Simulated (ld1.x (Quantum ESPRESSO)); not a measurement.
**Pseudopotential generation for V**

Vanadium (V, Z = 23), core [Ne], reference valence 3s2 3p6 3d3 4s2 4p0, valence charge 13. Computed at this level: PAW potential, PBE, scalar-relativistic, made with ld1.x (Quantum ESPRESSO) 7.5.

### The input
```
 &input
   title='V', zed=23., rel=1, dft='PBE', iswitch=3,
   config='[Ar] 3d3 4s2 4p0',
   nld=3, rlderiv=2.00, eminld=-7.0, emaxld=5.0, deld=0.02
 /
 &inputp
   pseudotype=3, lpaw=.true., tm=.true., lloc=-1, rcloc=1.65,
   nlcc=.false.,
   which_augfun='PSQ', rmatch_augfun_nc=.true.,
   file_pseudopw='V.UPF', file_wfcaegen='ae.wfc', file_wfcncgen='nc.wfc', file_beta='beta', file_chi='chi', file_wfcusgen='us.wfc'
 /
6
3S  1  0   2.00   0.00  1.35  1.85  0.0
4S  2  0   2.00   0.00  1.35  1.85  0.0
3P  2  1   6.00   0.00  1.40  1.55  0.0
4P  3  1   0.00   0.00  1.40  1.55  0.0
3D  3  2   3.00   0.00  1.30  1.70  0.0
3D  3  2   0.00   2.45  1.30  1.70  0.0
 &test
   configts(1)='3s2 3p6 3d3 4s2 4p0'
 /
```

### Input of the test run
```
 &input
   title='V', zed=23., rel=1, dft='PBE', iswitch=2,
   config='[Ar] 3d3 4s2 4p0'
 /
 &test
   file_pseudo='V.UPF', nconf=8,
   configts(1)='3s2 3p6 3d3 4s2 4p0',
   configts(2)='3s2 3p6 3d3 4s1 4p0',
   configts(3)='3s2 3p6 3d3 4s0 4p0',
   configts(4)='3s2 3p6 3d2 4s0 4p0',
   configts(5)='3s2 3p5 3d3 4s2 4p0',
   configts(6)='3s2 3p6 3d1 4s0 4p0',
   configts(7)='3s2 3p6 3d3 4s0 4p2',
   configts(8)='3s2 3p6 3d3 4s1 4p1'
 /
```

Hardware: 1 CPU thread, shared host.

Launched with:
```bash
ld1.x < V.in > V.out
```

### Log
```
     Program LD1 v.7.5
     --------------------------- All-electron run ----------------------------

     V
     scalar relativistic calculation

     atomic number is 23.00
     dft =PBE   lsd =0 sic =0 latt =0  beta=0.20 tr2=1.0E-14
     Exchange-correlation= PBE
                           (   1   4   3   4   0   0   0)
     mesh =1181 r(mesh) = 100.93793 a.u. xmin = -7.00 dx = 0.01250
     1 Ry =  13.60569312 eV, c = 137.03599908

     n l     nl                  e(Ry)          e(Ha)          e(eV)
     1 0     1S 1( 2.00)      -394.2962      -197.1481     -5364.6728
     2 0     2S 1( 2.00)       -44.2933       -22.1466      -602.6404
     2 1     2P 1( 6.00)       -36.9815       -18.4907      -503.1587
     3 0     3S 1( 2.00)        -5.1622        -2.5811       -70.2352
     3 1     3P 1( 6.00)        -3.2370        -1.6185       -44.0412
     3 2     3D 1( 3.00)        -0.3796        -0.1898        -5.1645
     4 0     4S 1( 2.00)        -0.3456        -0.1728        -4.7020
     4 1     4P 1( 0.00)        -0.1061        -0.0531        -1.4439

     final scf error:  5.2E-15 reached in  29 iterations

     Etot =   -1898.012815 Ry,    -949.006408 Ha,  -25823.779905 eV

     Ekin =    1915.596250 Ry,     957.798125 Ha,   26063.014723 eV
     Encl =   -4517.437358 Ry,   -2258.718679 Ha,  -61462.866401 eV
     Eh   =     794.052679 Ry,     397.026339 Ha,   10803.637071 eV
     Exc  =     -90.224385 Ry,     -45.112193 Ha,   -1227.565299 eV

     normalization and overlap integrals

     s(1S/1S) =  1.000000  <r> =   0.0664  <r2> =    0.0059  r(max) =   0.0435
     s(2S/2S) =  1.000000  <r> =   0.3082  <r2> =    0.1123  r(max) =   0.2565
     s(2P/2P) =  1.000000  <r> =   0.2741  <r2> =    0.0926  r(max) =   0.2074
     s(3S/3S) =  1.000000  <r> =   0.9484  <r2> =    1.0380  r(max) =   0.8204
     s(3P/3P) =  1.000000  <r> =   1.0166  <r2> =    1.2187  r(max) =   0.8411
     s(3D/3D) =  1.000000  <r> =   1.4490  <r2> =    2.8547  r(max) =   0.8954
     s(4S/4S) =  1.000000  <r> =   3.3503  <r2> =   12.9900  r(max) =   2.7580
     s(4P/4P) =  1.000000  <r> =   4.7239  <r2> =   26.4989  r(max) =   3.6310

     ------------------------ End of All-electron run ------------------------

     --------------------- Generating PAW atomic setup --------------------

      Generating local potential from pseudized AE potential:
      Matching radius rcloc =   1.6500

      Local pseudo, rcloc= 1.632 Estimated cut-off energy=     9.30 Ry

      Computing core charge for PAW:

       r > 0.48 : true rho core
       r < 0.48 : rho core = a sin(br)/r    a=  28.42  b=   5.54

      Integrated core pseudo-charge :   3.26
      Wfc-us  3S rcutus= 1.849  Estimated cut-off energy=    16.46 Ry
      Wfc-us  4S rcutus= 1.849  Estimated cut-off energy=    34.01 Ry
      Wfc-us  3P rcutus= 1.552  Estimated cut-off energy=    34.57 Ry
      Wfc-us  4P rcutus= 1.552  Estimated cut-off energy=    62.98 Ry
      Wfc-us  3D rcutus= 1.715  Estimated cut-off energy=    39.14 Ry
      Wfc-us  3D rcutus= 1.715  Estimated cut-off energy=    72.41 Ry

     Required augmentation: PSQ   radius:    1.850000

     Q pseudized with Bessel functions
     Expected ecutrho=     251.4876 due to l1=  2   l2=  2

     Estimated PAW energy = -213.416551 Ryd

     The PAW screened D coefficients
    -0.15949     2.12007     0.00000     0.00000     0.00000     0.00000
     2.12007     1.16957     0.00000     0.00000     0.00000     0.00000
     0.00000     0.00000    -1.91943    -0.22635     0.00000     0.00000
     0.00000     0.00000    -0.22635    -0.12698     0.00000     0.00000
     0.00000     0.00000     0.00000     0.00000    -1.05219    -0.97825
     0.00000     0.00000     0.00000     0.00000    -0.97825    -4.51532

     The PAW descreened D coefficients (US)
     0.80054    -0.55552     0.00000     0.00000     0.00000     0.00000
    -0.55552    -1.74486     0.00000     0.00000     0.00000     0.00000
     0.00000     0.00000     0.18588    -0.39321     0.00000     0.00000
     0.00000     0.00000    -0.39321    -0.36428     0.00000     0.00000
     0.00000     0.00000     0.00000     0.00000     1.81251     0.29174
     0.00000     0.00000     0.00000     0.00000     0.29174    -5.18397

     ------------------- End of pseudopotential generation -------------------

     --------------------------- All-electron run ----------------------------

     V
     scalar relativistic calculation

     atomic number is 23.00
     dft = SLA  PW   PBX  PBC   lsd =0 sic =0 latt =0  beta=0.20 tr2=1.0E-14
     Exchange-correlation=  SLA  PW   PBX  PBC
                           (   1   4   3   4   0   0   0)
     mesh =1181 r(mesh) = 100.93793 a.u. xmin = -7.00 dx = 0.01250
     1 Ry =  13.60569312 eV, c = 137.03599908

     n l     nl                  e(Ry)          e(Ha)          e(eV)
     1 0     1S 1( 2.00)      -394.2962      -197.1481     -5364.6728
     2 0     2S 1( 2.00)       -44.2933       -22.1466      -602.6404
     2 1     2P 1( 6.00)       -36.9815       -18.4907      -503.1587
     3 0     3S 1( 2.00)        -5.1622        -2.5811       -70.2352
     3 1     3P 1( 6.00)        -3.2370        -1.6185       -44.0412
     3 2     3D 1( 3.00)        -0.3796        -0.1898        -5.1645
     4 0     4S 1( 2.00)        -0.3456        -0.1728        -4.7020
     4 1     4P 1( 0.00)        -0.1061        -0.0531        -1.4439

     final scf error:  5.2E-15 reached in  29 iterations

     Etot =   -1898.012815 Ry,    -949.006408 Ha,  -25823.779905 eV

     Ekin =    1915.596250 Ry,     957.798125 Ha,   26063.014723 eV
     Encl =   -4517.437358 Ry,   -2258.718679 Ha,  -61462.866401 eV
     Eh   =     794.052679 Ry,     397.026339 Ha,   10803.637071 eV
     Exc  =     -90.224385 Ry,     -45.112193 Ha,   -1227.565299 eV

     normalization and overlap integrals

     s(1S/1S) =  1.000000  <r> =   0.0664  <r2> =    0.0059  r(max) =   0.0435
     s(2S/2S) =  1.000000  <r> =   0.3082  <r2> =    0.1123  r(max) =   0.2565
     s(2P/2P) =  1.000000  <r> =   0.2741  <r2> =    0.0926  r(max) =   0.2074
     s(3S/3S) =  1.000000  <r> =   0.9484  <r2> =    1.0380  r(max) =   0.8204
     s(3P/3P) =  1.000000  <r> =   1.0166  <r2> =    1.2187  r(max) =   0.8411
     s(3D/3D) =  1.000000  <r> =   1.4490  <r2> =    2.8547  r(max) =   0.8954
     s(4S/4S) =  1.000000  <r> =   3.3503  <r2> =   12.9900  r(max) =   2.7580
     s(4P/4P) =  1.000000  <r> =   4.7239  <r2> =   26.4989  r(max) =   3.6310

     ------------------------ End of All-electron run ------------------------

     Computing logarithmic derivative in   2.00526
     Computing logarithmic derivative in   2.00526
     Computing the partial wave expansion
     R is outside the sphere for l=    0 j= 0.00
     R is outside the sphere for l=    0 j= 0.00
     R is outside the sphere for l=    1 j= 0.00
     R is outside the sphere for l=    1 j= 0.00
     R is outside the sphere for l=    2 j= 0.00
     R is outside the sphere for l=    2 j= 0.00

     ---------------------- Testing the pseudopotential ----------------------

     V
     scalar relativistic calculation

     atomic number is 23.00   valence charge is 13.00
     dft = SLA  PW   PBX  PBC   lsd =0 sic =0 latt =0  beta=0.20 tr2=1.0E-14
     mesh =1181 r(mesh) = 100.93793 xmin = -7.00 dx = 0.01250

     n l     nl             e AE (Ry)        e PS (Ry)    De AE-PS (Ry)
     1 0     3S   1( 2.00)       -5.16220       -5.16217       -0.00003
     2 1     3P   1( 6.00)       -3.23697       -3.23694       -0.00002
     3 2     3D   1( 3.00)       -0.37958       -0.37957       -0.00002
     2 0     4S   1( 2.00)       -0.34559       -0.34558       -0.00000
     3 1     4P   1( 0.00)       -0.10613       -0.10612       -0.00000

     eps = 6.6E-15  iter =  5

     Etot =   -1898.012815 Ry,    -949.006408 Ha,  -25823.779905 eV
     Etotps =  -213.416554 Ry,    -106.708277 Ha,   -2903.680141 eV

     Ekin =     166.295331 Ry,      83.147665 Ha,    2262.563235 eV
     Encl =    -405.944308 Ry,    -202.972154 Ha,   -5523.153674 eV
     Ehrt =     116.456873 Ry,      58.228437 Ha,    1584.476481 eV
     Ecxc =     -90.224450 Ry,     -45.112225 Ha,   -1227.566184 eV

     ---------------------- End of pseudopotential test ----------------------
```

### Output of the test run (extracts)
```
     ---------------------- Testing the pseudopotential ----------------------

     V
     scalar relativistic calculation

     atomic number is 23.00   valence charge is 13.00
     dft =SLA  PW   PBX  PBC   lsd =0 sic =0 latt =0  beta=0.20 tr2=1.0E-14
     mesh =1181 r(mesh) = 100.93793 xmin = -7.00 dx = 0.01250

     n l     nl             e AE (Ry)        e PS (Ry)    De AE-PS (Ry)
     1 0     3S   1( 2.00)       -5.16220       -5.16217       -0.00003
     2 1     3P   1( 6.00)       -3.23697       -3.23694       -0.00002
     3 2     3D   1( 3.00)       -0.37958       -0.37957       -0.00002
     2 0     4S   1( 2.00)       -0.34559       -0.34558       -0.00000
     3 1     4P   1( 0.00)       -0.10613       -0.10612       -0.00000

     eps = 6.6E-15  iter =  5

     Etot =   -1898.012815 Ry,    -949.006408 Ha,  -25823.779905 eV
     Etotps =  -213.416554 Ry,    -106.708277 Ha,   -2903.680141 eV

     Ekin =     166.295331 Ry,      83.147665 Ha,    2262.563235 eV
     Encl =    -405.944308 Ry,    -202.972154 Ha,   -5523.153674 eV
     Ehrt =     116.456873 Ry,      58.228437 Ha,    1584.476481 eV
     Ecxc =     -90.224450 Ry,     -45.112225 Ha,   -1227.566184 eV

     ---------------------- End of pseudopotential test ----------------------

     ---------------------- Testing the pseudopotential ----------------------

     V
     scalar relativistic calculation

     atomic number is 23.00   valence charge is 13.00
     dft =SLA  PW   PBX  PBC   lsd =0 sic =0 latt =0  beta=0.20 tr2=1.0E-14
     mesh =1181 r(mesh) = 100.93793 xmin = -7.00 dx = 0.01250

     n l     nl             e AE (Ry)        e PS (Ry)    De AE-PS (Ry)
     1 0     3S   1( 2.00)       -5.72074       -5.72080        0.00007
     2 1     3P   1( 6.00)       -3.79624       -3.79631        0.00007
     3 2     3D   1( 3.00)       -0.92848       -0.92849        0.00001
     2 0     4S   1( 1.00)       -0.80115       -0.80116        0.00001
     3 1     4P   1( 0.00)       -0.50232       -0.50233        0.00000

     eps = 8.8E-15  iter =  8

     Etot =   -1897.444328 Ry,    -948.722164 Ha,  -25816.045246 eV
     Etotps =  -212.848015 Ry,    -106.424007 Ha,   -2895.944768 eV
     dEtot_ae =       0.568487 Ry
     dEtot_ps =       0.568539 Ry,   Delta E=      -0.000052 Ry

     Ekin =     165.677372 Ry,      82.838686 Ha,    2254.155476 eV
     Encl =    -398.191345 Ry,    -199.095673 Ha,   -5417.669250 eV
     Ehrt =     109.556152 Ry,      54.778076 Ha,    1490.587379 eV
     Ecxc =     -89.890192 Ry,     -44.945096 Ha,   -1223.018373 eV

     ---------------------- End of pseudopotential test ----------------------

     ---------------------- Testing the pseudopotential ----------------------

     V
     scalar relativistic calculation

     atomic number is 23.00   valence charge is 13.00
     dft =SLA  PW   PBX  PBC   lsd =0 sic =0 latt =0  beta=0.20 tr2=1.0E-14
     mesh =1181 r(mesh) = 100.93793 xmin = -7.00 dx = 0.01250

     n l     nl             e AE (Ry)        e PS (Ry)    De AE-PS (Ry)
     1 0     3S   1( 2.00)       -6.37798       -6.37804        0.00005
     2 1     3P   1( 6.00)       -4.45281       -4.45288        0.00007
     3 2     3D   1( 3.00)       -1.56677       -1.56674       -0.00003
     2 0     4S   1( 0.00)       -1.30829       -1.30828       -0.00001
     3 1     4P   1( 0.00)       -0.95286       -0.95288        0.00002

     eps = 7.2E-15  iter =  8

     Etot =   -1896.393595 Ry,    -948.196797 Ha,  -25801.749288 eV
     Etotps =  -211.797201 Ry,    -105.898601 Ha,   -2881.647726 eV
     dEtot_ae =       1.619221 Ry
     dEtot_ps =       1.619353 Ry,   Delta E=      -0.000132 Ry

     Ekin =     164.557476 Ry,      82.278738 Ha,    2238.918513 eV
     Encl =    -388.857650 Ry,    -194.428825 Ha,   -5290.677856 eV
     Ehrt =     102.041285 Ry,      51.020642 Ha,    1388.342409 eV
     Ecxc =     -89.538312 Ry,     -44.769156 Ha,   -1218.230792 eV

     ---------------------- End of pseudopotential test ----------------------

     ---------------------- Testing the pseudopotential ----------------------

     V
     scalar relativistic calculation

     atomic number is 23.00   valence charge is 13.00
     dft =SLA  PW   PBX  PBC   lsd =0 sic =0 latt =0  beta=0.20 tr2=1.0E-14
     mesh =1181 r(mesh) = 100.93793 xmin = -7.00 dx = 0.01250

     n l     nl             e AE (Ry)        e PS (Ry)    De AE-PS (Ry)
     1 0     3S   1( 2.00)       -7.62866       -7.62802       -0.00065
     2 1     3P   1( 6.00)       -5.68090       -5.68016       -0.00074
     3 2     3D   1( 2.00)       -2.71620       -2.71559       -0.00060
     2 0     4S   1( 0.00)       -2.04038       -2.03979       -0.00059
     3 1     4P   1( 0.00)       -1.60409       -1.60437        0.00027

     eps = 7.0E-15  iter =  9

     Etot =   -1894.269646 Ry,    -947.134823 Ha,  -25772.851498 eV
     Etotps =  -209.673543 Ry,    -104.836771 Ha,   -2852.753881 eV
     dEtot_ae =       3.743169 Ry
     dEtot_ps =       3.743011 Ry,   Delta E=       0.000158 Ry

     Ekin =     162.863260 Ry,      81.431630 Ha,    2215.867537 eV
     Encl =    -373.048074 Ry,    -186.524037 Ha,   -5075.577610 eV
     Ehrt =      89.004507 Ry,      44.502253 Ha,    1210.968004 eV
     Ecxc =     -88.493236 Ry,     -44.246618 Ha,   -1204.011812 eV

     ---------------------- End of pseudopotential test ----------------------
```

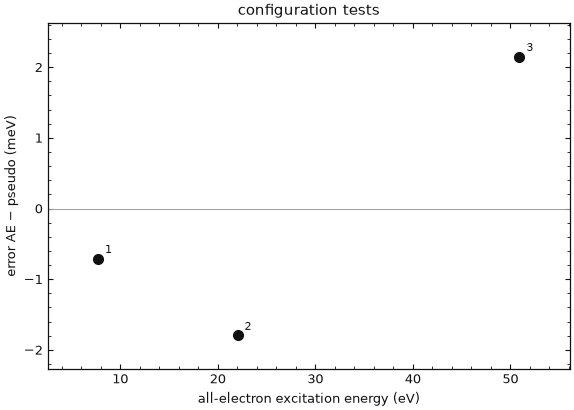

*Errors, all-electron minus pseudo, of the energies of valence configurations relative to the unpolarised reference 3s2 3p6 3d3 4s2 4p0. Points: 1 = 3s2 3p6 3d3 4s1 4p0; 2 = 3s2 3p6 3d3 4s0 4p0; 3 = 3s2 3p6 3d2 4s0 4p0. Not all tests gave a result: test run stopped at test 4 of 7 (negative rho).*

- Worst configuration: 3s2 3p6 3d2 4s0 4p0 (charge +3): the error is +2.1 meV on an all-electron energy of +50.93 eV relative to the reference, or 0.0042 %.
- Errors in meV: 3s2 3p6 3d3 4s1 4p0: -0.7; 3s2 3p6 3d3 4s0 4p0: -1.8; 3s2 3p6 3d2 4s0 4p0: +2.1. The potential isn't sound: its overlap operator has a negative eigenvalue, -0.042. The s channel couldn't be tested for ghost states or cutoffs, since the overlap operator isn't positive definite there.

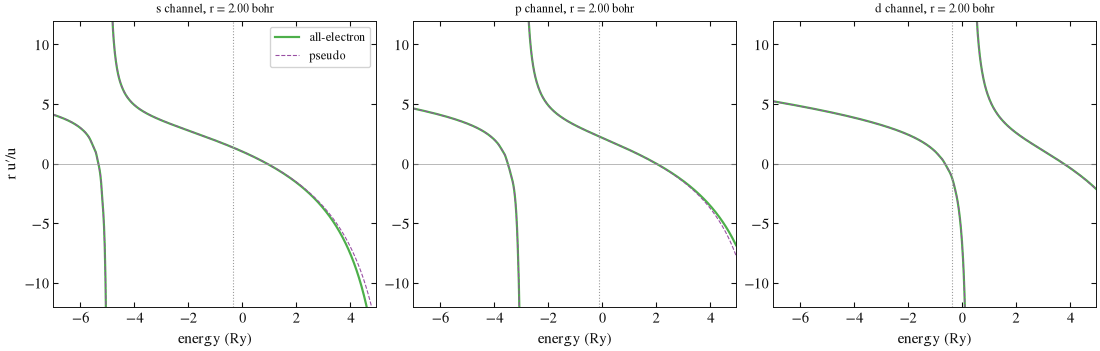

*Logarithmic derivatives r u′/u at the test radius against energy, all-electron atom (solid) and pseudo-atom (dashed). Here u = r R(r). The dotted line marks the reference energy of the channel.*

- Poles, where the radial function vanishes at the test radius: s: all-electron at -5.0 Ry, pseudo at -5.0 Ry; p: all-electron at -2.9 Ry, pseudo at -2.9 Ry; d: all-electron at 0.3 Ry, pseudo at 0.3 Ry.
- Zeros of the logarithmic derivative: s: all-electron -5.3 and 0.9 Ry, pseudo -5.3 and 0.9 Ry; p: all-electron -3.5 and 2.0 Ry, pseudo -3.5 and 2.0 Ry; d: all-electron -0.6 and 3.8 Ry, pseudo -0.6 and 3.8 Ry.

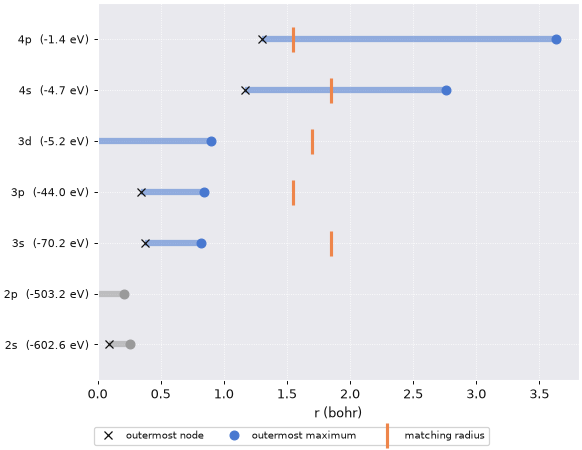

*Outer shells of the all-electron reference atom: each bar runs from the outermost node (or the nucleus) to the outermost maximum of u(r); the tick is the radius chosen for the pseudo-wave. Shells without a tick have no pseudo-wave of their own. Levels, nodes and maxima are from ld1.x, scalar-relativistic.*

- Radii against the shells: 3s: 1.85 bohr, outside the maximum; 3p: 1.55 bohr, outside the maximum; 3d: 1.70 bohr, outside the maximum; 4s: 1.85 bohr, between node and maximum; 4p: 1.55 bohr, between node and maximum.

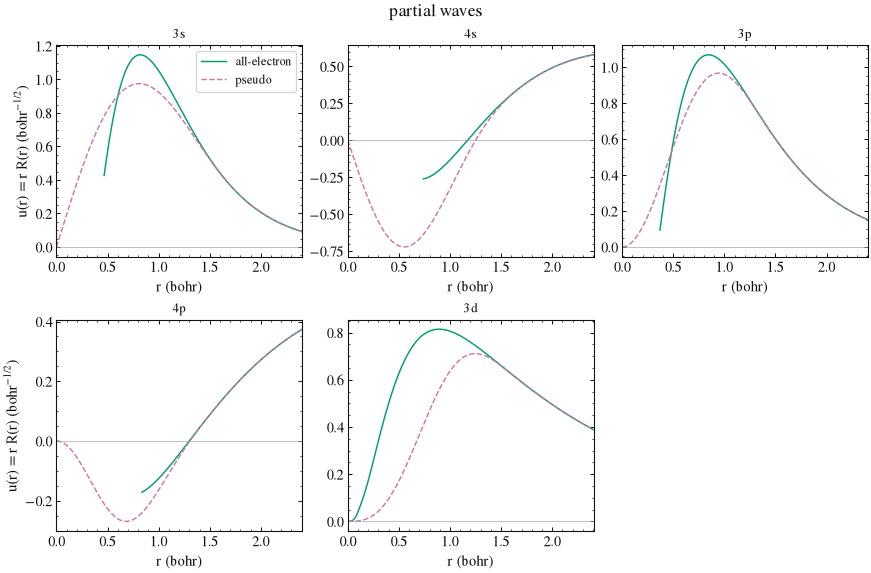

*Pseudo-waves (dashed) against the all-electron radial functions (solid). The innermost oscillations of some all-electron curves aren't drawn. Reference configuration 3s2 3p6 3d3 4s2 4p0.*

- Matching radii: 3s at 1.85 bohr; 4s at 1.85 bohr; 3p at 1.55 bohr; 4p at 1.55 bohr; 3d at 1.70 bohr. The curves merge smoothly, so the plot gives these only roughly.
- Nodes of the pseudo-waves: 3s has no node; 4s has a node at about 1.3 bohr; 3p has no node; 4p has a node at about 1.3 bohr; 3d has no node. A node in 4s and 4p is allowed, since a lower shell of the same l is also in the valence.

### Results in brief

- outcome: generated, but the overlap operator is not positive, so unusable
- configuration tests: test run stopped at test 4 of 7 (negative rho)
- lowest eigenvalue of the overlap operator S in a Bessel basis (separate test): -0.042 (s channel); it is negative, so in a basis up to 400 Ry S is not positive definite
- density cutoff estimated by the generator: 251 Ry
- largest excitation error among the tests solved: +2.1 meV (all-electron minus pseudo) for 3s2 3p6 3d2 4s0 4p0
- range over which the phases arctan(r u′/u) at the test radius agree within 0.05 rad (a looser test near the poles than one of phase shifts): s: over the whole range computed; p: over the whole range computed; d: over the whole range computed
- wall time: 1.2 s

### Notes

The s channel couldn't be tested for ghost states or cutoffs, since the overlap operator isn't positive definite there.
